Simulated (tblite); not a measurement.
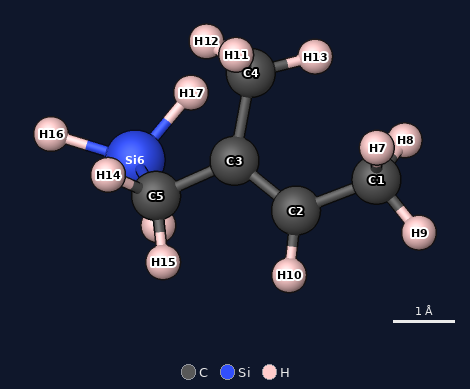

The structure as given in the input (ball-and-stick view, seen at a tilt; atoms are numbered from 1 in the order of the input).

## Run report: C5H12Si, geometry relaxation (part 1 of 2)

- system: C5H12Si
- method: GFN2-xTB geometry optimisation, gas phase (tblite 0.8.0)

It belongs to a series of runs on one base structure; here: constitutional isomer.

What the program printed:
```
step      E/eV     max force
  0    -503.65651    2.721
  1    -503.81794    2.528
  2    -503.89975    0.672
  3    -503.94169    0.514
  4    -503.97920    0.397
  5    -503.99559    0.311
  6    -504.01444    0.303
  7    -504.02769    0.329
  8    -504.04211    0.303
  9    -504.05427    0.234
 10    -504.06475    0.242
 11    -504.07316    0.256
 12    -504.08072    0.251
 13    -504.08796    0.220
 14    -504.09500    0.229
 15    -504.10129    0.199
 16    -504.10626    0.140
 17    -504.10974    0.127
 18    -504.11216    0.142
 19    -504.11414    0.150
 20    -504.11601    0.136
 21    -504.11794    0.132
 22    -504.11998    0.136
 23    -504.12206    0.108
 24    -504.12390    0.079
 25    -504.12524    0.078
 26    -504.12616    0.071
 27    -504.12697    0.063
 28    -504.12791    0.079
 29    -504.12905    0.091
 30    -504.13033    0.098
 31    -504.13162    0.078
 32    -504.13280    0.084
 33    -504.13380    0.064
 34    -504.13456    0.059
 35    -504.13515    0.049
 36    -504.13569    0.064
 37    -504.13618    0.060
 38    -504.13659    0.046
 39    -504.13691    0.041
 40    -504.13720    0.043
 41    -504.13750    0.051
 42    -504.13781    0.051
 43    -504.13807    0.043
 44    -504.13834    0.051
 45    -504.13869    0.060
 46    -504.13917    0.064
 47    -504.13973    0.063
 48    -504.14028    0.055
 49    -504.14082    0.059
 50    -504.14148    0.069
 51    -504.14246    0.072
 52    -504.14386    0.085
 53    -504.14553    0.095
 54    -504.14716    0.103
 55    -504.14863    0.090
 56    -504.14994    0.083
 57    -504.15104    0.087
 58    -504.15193    0.090
 59    -504.15284    0.100
 60    -504.15371    0.069
 61    -504.15483    0.060
 62    -504.15539    0.059
 63    -504.15621    0.085
 64    -504.15675    0.072
 65    -504.15727    0.053
 66    -504.15773    0.051
 67    -504.15819    0.070
 68    -504.15866    0.087
 69    -504.15919    0.074
 70    -504.15985    0.063
 71    -504.16051    0.049
 72    -504.16100    0.048
 73    -504.16134    0.041
 74    -504.16157    0.044
 75    -504.16178    0.033
 76    -504.16202    0.036
 77    -504.16227    0.035
 78    -504.16252    0.040
 79    -504.16274    0.040
 80    -504.16294    0.036
 81    -504.16315    0.031
 82    -504.16339    0.042
 83    -504.16367    0.044
 84    -504.16393    0.035
 85    -504.16409    0.025
 86    -504.16422    0.028
 87    -504.16435    0.038
 88    -504.16454    0.038
 89    -504.16478    0.038
 90    -504.16504    0.042
 91    -504.16529    0.040
 92    -504.16557    0.052
 93    -504.16586    0.054
 94    -504.16620    0.073
 95    -504.16654    0.053
 96    -504.16702    0.062
 97    -504.16764    0.082
 98    -504.16857    0.103
 99    -504.16936    0.097
100    -504.16984    0.130
101    -504.17036    0.065
102    -504.17075    0.055
103    -504.17125    0.077
104    -504.17175    0.091
105    -504.17223    0.076
106    -504.17256    0.037
107    -504.17279    0.027
108    -504.17294    0.038
109    -504.17303    0.025
110    -504.17308    0.018
111    -504.17312    0.014
112    -504.17314    0.016
113    -504.17319    0.017
114    -504.17326    0.013
115    -504.17332    0.016
116    -504.17337    0.020
117    -504.17342    0.021
118    -504.17346    0.017
119    -504.17350    0.017
120    -504.17353    0.014
121    -504.17355    0.012
122    -504.17357    0.010
123    -504.17358    0.007
```

Trajectory as extended XYZ (Å, eV, eV/Å), 12 of the 124 frames kept, from step=0 to step=123:
```
18
Properties=species:S:1:pos:R:3:forces:R:3 step=0 energy=-503.65651
C    -2.4515   -0.3718   -0.2169   -1.5060  -1.1960   0.2120
C    -1.0878   -0.4909   -0.7788    1.0730   0.6110   0.5540
C    -0.0392    0.2135   -0.2916   -2.2810  -1.2090  -0.8590
C    -0.3369    1.1579    0.8111    0.4530   0.9360   0.3950
C     1.2975    0.0332   -0.8931   -0.1150   0.8680  -0.9250
Si    2.4248   -0.5504    0.4619    0.7310  -0.6860   0.8130
H    -2.9304    0.6088   -0.4030    0.3400  -0.4980   0.1840
H    -2.4900   -0.6075    0.8823    0.1110   0.4350  -0.8670
H    -3.0939   -1.1712   -0.6833    0.3920   0.8650   0.3020
H    -0.9548   -1.2004   -1.5798    0.0420   0.0160  -0.0760
H    -0.6298    2.1200    0.3338   -0.1740  -0.4650   0.5570
H     0.6092    1.3629    1.3469   -0.7480   0.0700   0.0770
H    -1.1469    0.7848    1.5066    1.1160   0.5890  -0.8080
H     1.6507    1.0101   -1.3111   -0.2360  -0.7350   0.1030
H     1.1754   -0.7080   -1.7077    0.3800   0.5780   0.2790
H     3.7320    0.1199    0.4504   -0.1020  -0.0650  -0.0130
H     1.7253   -0.2977    1.7325    0.3810  -0.1480   0.0390
H     2.5375   -2.0067    0.3282    0.1440   0.0330   0.0330
18
Properties=species:S:1:pos:R:3:forces:R:3 step=11 energy=-504.07316
C    -2.5285   -0.4406   -0.2366    0.0010   0.0320  -0.0070
C    -1.1320   -0.5219   -0.7765    0.0580   0.0480   0.0450
C    -0.1209    0.2220   -0.3280   -0.0730  -0.0900  -0.0740
C    -0.3229    1.2374    0.7712    0.0760  -0.1000  -0.1410
C     1.2727    0.0599   -0.8697   -0.0770   0.0210   0.1530
Si    2.4465   -0.6163    0.4926   -0.0400   0.0610  -0.0510
H    -2.9406    0.5510   -0.4073   -0.0710   0.1020   0.0060
H    -2.5322   -0.6176    0.8379   -0.0100  -0.0050   0.0680
H    -3.1972   -1.1644   -0.6916    0.0950  -0.0700  -0.1220
H    -0.9663   -1.2247   -1.5850    0.0110   0.0280   0.1130
H    -0.6792    2.1915    0.3760   -0.0610  -0.1300  -0.0810
H     0.6049    1.4384    1.3013    0.0080  -0.0090  -0.0580
H    -1.0576    0.8689    1.4861    0.0420   0.0930  -0.0160
H     1.6211    1.0259   -1.2509    0.0370  -0.0960   0.1220
H     1.2778   -0.6396   -1.7154   -0.0970   0.1900   0.1410
H     3.7311    0.0796    0.4303    0.0700  -0.0040  -0.0620
H     1.8884   -0.3858    1.8266    0.0210  -0.0530   0.0150
H     2.6262   -2.0574    0.3274    0.0100  -0.0180  -0.0500
18
Properties=species:S:1:pos:R:3:forces:R:3 step=22 energy=-504.11998
C    -2.5527   -0.4430   -0.2527   -0.0850   0.0140   0.0460
C    -1.1453   -0.5271   -0.7539   -0.0160  -0.0420   0.0050
C    -0.1366    0.2081   -0.3005    0.0190   0.0340   0.0090
C    -0.3314    1.2656    0.7443    0.0040   0.0250   0.0610
C     1.2625    0.0638   -0.8057    0.0430   0.0080   0.0080
Si    2.4724   -0.6495    0.5004    0.0090  -0.0330  -0.0110
H    -2.9849    0.5430   -0.4111    0.0380   0.1040  -0.0790
H    -2.5899   -0.6305    0.8196   -0.0030  -0.0650   0.0660
H    -3.1848   -1.1714   -0.7515   -0.0010  -0.0350  -0.0090
H    -0.9701   -1.2569   -1.5301    0.0730  -0.0520  -0.0260
H    -0.7311    2.1756    0.2936   -0.0200  -0.0320   0.0140
H     0.6164    1.5081    1.2173    0.0050   0.0710   0.0050
H    -1.0257    0.9366    1.5144   -0.0400   0.0140  -0.0080
H     1.6273    1.0500   -1.1057   -0.0180  -0.0250  -0.0240
H     1.2703   -0.5712   -1.6939    0.0280   0.0400   0.0190
H     3.7565    0.0507    0.3632   -0.0340  -0.0430   0.0060
H     1.9773   -0.4620    1.8691    0.0150  -0.0010  -0.0750
H     2.6610   -2.0835    0.2716   -0.0160   0.0190  -0.0090
18
Properties=species:S:1:pos:R:3:forces:R:3 step=34 energy=-504.13456
C    -2.5502   -0.4524   -0.2564    0.0210   0.0230  -0.0010
C    -1.1209   -0.5615   -0.6980   -0.0270  -0.0060  -0.0290
C    -0.1323    0.2127   -0.2626   -0.0410  -0.0290   0.0040
C    -0.3604    1.2996    0.7459    0.0090   0.0060  -0.0030
C     1.2671    0.0871   -0.7777   -0.0330  -0.0070   0.0090
Si    2.4867   -0.6897    0.4750    0.0100   0.0070   0.0110
H    -2.9294    0.5522   -0.4479   -0.0200  -0.0110   0.0070
H    -2.6516   -0.6402    0.8137    0.0340  -0.0070  -0.0100
H    -3.1778   -1.1642   -0.7877    0.0450   0.0190   0.0100
H    -0.9080   -1.3108   -1.4474   -0.0080  -0.0500   0.0110
H    -0.8147    2.1635    0.2598   -0.0100   0.0360   0.0100
H     0.5817    1.6106    1.1877    0.0250   0.0470   0.0250
H    -1.0302    0.9785    1.5409   -0.0070  -0.0400  -0.0170
H     1.6232    1.0824   -1.0503    0.0210   0.0130   0.0000
H     1.2669   -0.5135   -1.6877    0.0170   0.0040  -0.0310
H     3.7850   -0.0243    0.3241    0.0060  -0.0150   0.0020
H     2.0112   -0.5024    1.8462    0.0000  -0.0030   0.0010
H     2.6452   -2.1211    0.2108   -0.0410   0.0140   0.0000
18
Properties=species:S:1:pos:R:3:forces:R:3 step=45 energy=-504.13869
C    -2.5400   -0.4526   -0.2566    0.0120  -0.0110   0.0180
C    -1.1107   -0.5668   -0.6889    0.0290  -0.0160  -0.0180
C    -0.1292    0.2237   -0.2668    0.0070  -0.0040   0.0090
C    -0.3724    1.3130    0.7373   -0.0030   0.0040   0.0020
C     1.2732    0.1028   -0.7763   -0.0190   0.0200  -0.0130
Si    2.4834   -0.6990    0.4705   -0.0440   0.0150  -0.0280
H    -2.9186    0.5521   -0.4454   -0.0100  -0.0010   0.0120
H    -2.6396   -0.6470    0.8116   -0.0180  -0.0030   0.0260
H    -3.1636   -1.1630   -0.7931    0.0100   0.0070   0.0080
H    -0.8902   -1.3504   -1.3993    0.0140  -0.0040  -0.0580
H    -0.8547    2.1686    0.2622    0.0020  -0.0020  -0.0080
H     0.5635    1.6496    1.1771   -0.0030   0.0040  -0.0140
H    -1.0286    0.9655    1.5333    0.0060   0.0080   0.0040
H     1.6327    1.1024   -1.0326    0.0080  -0.0200   0.0130
H     1.2785   -0.4839   -1.6970    0.0080   0.0220   0.0150
H     3.7974   -0.0707    0.3156    0.0280  -0.0010  -0.0050
H     2.0195   -0.5077    1.8432   -0.0120   0.0140   0.0310
H     2.5906   -2.1304    0.1936   -0.0170  -0.0330   0.0060
18
Properties=species:S:1:pos:R:3:forces:R:3 step=56 energy=-504.14994
C    -2.4805   -0.5004   -0.2194    0.0020   0.0050   0.0010
C    -1.0603   -0.5836   -0.6883    0.0140   0.0070  -0.0310
C    -0.1088    0.2576   -0.2972    0.0260   0.0560   0.0340
C    -0.4064    1.3462    0.6927   -0.0040   0.0290   0.0230
C     1.3061    0.1821   -0.7760   -0.0240   0.0320  -0.0130
Si    2.4210   -0.7443    0.4689   -0.0430   0.0160  -0.0310
H    -2.8639    0.5084   -0.3681   -0.0750   0.0010  -0.0350
H    -2.5631   -0.7178    0.8470    0.0450  -0.0440  -0.0040
H    -3.1101   -1.2018   -0.7596   -0.0020   0.0160  -0.0060
H    -0.8302   -1.3635   -1.3992    0.0240  -0.0280  -0.0160
H    -0.9855    2.1433    0.2237   -0.0040  -0.0110  -0.0230
H     0.5120    1.7806    1.0793   -0.0060  -0.0170   0.0330
H    -0.9974    0.9590    1.5217    0.0490   0.0340   0.0220
H     1.6925    1.1925   -0.9242   -0.0380   0.0030   0.0040
H     1.3538   -0.3206   -1.7433   -0.0180  -0.0260   0.0240
H     3.8028   -0.3023    0.2728    0.0400  -0.0300  -0.0150
H     2.0239   -0.4537    1.8469   -0.0110   0.0150  -0.0010
H     2.2852   -2.1754    0.2105    0.0240  -0.0590   0.0340
18
Properties=species:S:1:pos:R:3:forces:R:3 step=67 energy=-504.15819
C    -2.4536   -0.5293   -0.2155    0.0060   0.0010   0.0000
C    -1.0392   -0.5654   -0.7089    0.0220  -0.0010   0.0440
C    -0.1019    0.2850   -0.3005   -0.0330   0.0310  -0.0530
C    -0.4165    1.3730    0.6848    0.0120   0.0180   0.0030
C     1.3151    0.2208   -0.7737   -0.0070  -0.0140  -0.0100
Si    2.3857   -0.7691    0.4611    0.0060   0.0150   0.0110
H    -2.8812    0.4670   -0.3290    0.0000  -0.0070  -0.0350
H    -2.4899   -0.7743    0.8476   -0.0240  -0.0330  -0.0020
H    -3.0773   -1.2380   -0.7533    0.0200  -0.0030  -0.0050
H    -0.7866   -1.3442   -1.4159   -0.0140   0.0300   0.0040
H    -1.0373    2.1384    0.2159    0.0000  -0.0090   0.0130
H     0.4948    1.8459    1.0420   -0.0060  -0.0020   0.0220
H    -0.9671    0.9794    1.5380    0.0130   0.0070   0.0050
H     1.7056    1.2339   -0.8860    0.0160  -0.0280   0.0110
H     1.3675   -0.2540   -1.7543   -0.0110  -0.0190   0.0060
H     3.8002   -0.4582    0.2375   -0.0030  -0.0010  -0.0180
H     2.0197   -0.4041    1.8306    0.0190   0.0120   0.0080
H     2.1530   -2.2006    0.2680   -0.0160   0.0030  -0.0060
```

Cost: the GFN2-xTB geometry optimisation behind this (18 atoms in its input) took 2.4 s of wall time on one thread of Intel Xeon at 2.5 GHz, with a peak memory of 0.18 GiB. The host was shared, so the time is rough.
